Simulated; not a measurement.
# Layer-resolved density of states of 1T-PbF₂ bilayer

The density of states of 1T-PbF₂ bilayer, projected onto the atoms of each layer (PBE-D3(BJ), 30 × 30 k-points in the plane). Symbols along the top name the layers, the dashed line is the valence edge. The brightest or darkest 1 % of values share one colour.

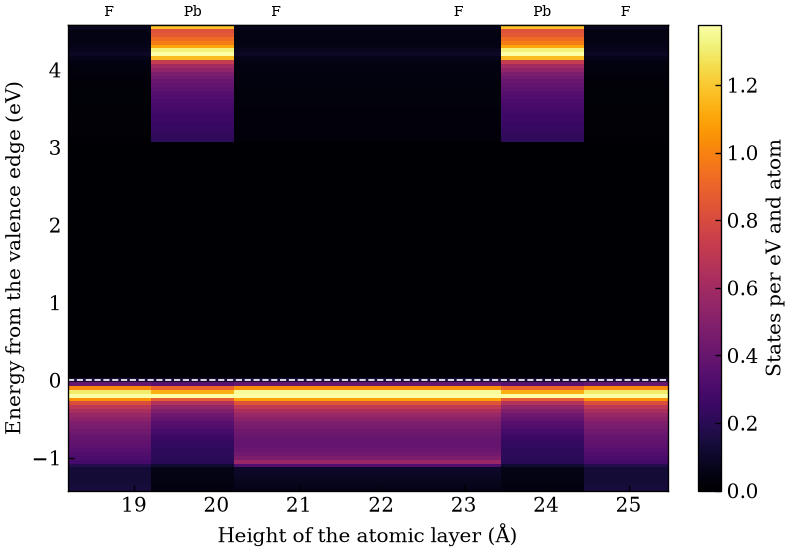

On this mesh of k-points the gap is 3.07 eV, and no layer has states in it. In the top 1 eV of the valence band the F layers at 18.7, 20.7, 22.9 and 25.0 Å have the most states per atom (0.64 per eV), in the lowest 1 eV of the conduction band the Pb layers at 19.7 and 24.0 Å (0.32). Spin–orbit coupling is left out. Whether such a sheet can be made isn't tested here.

Unless a measurement is named, the values are calculated.

Cost of the run (SCF, bands and DOS, PBE-D3(BJ), PbF2, 6 atoms, k-mesh 30×30×1, cutoff 420 eV): 50 s of wall time on 4 threads of Intel Xeon Platinum 8488C (Sapphire Rapids), shared host.
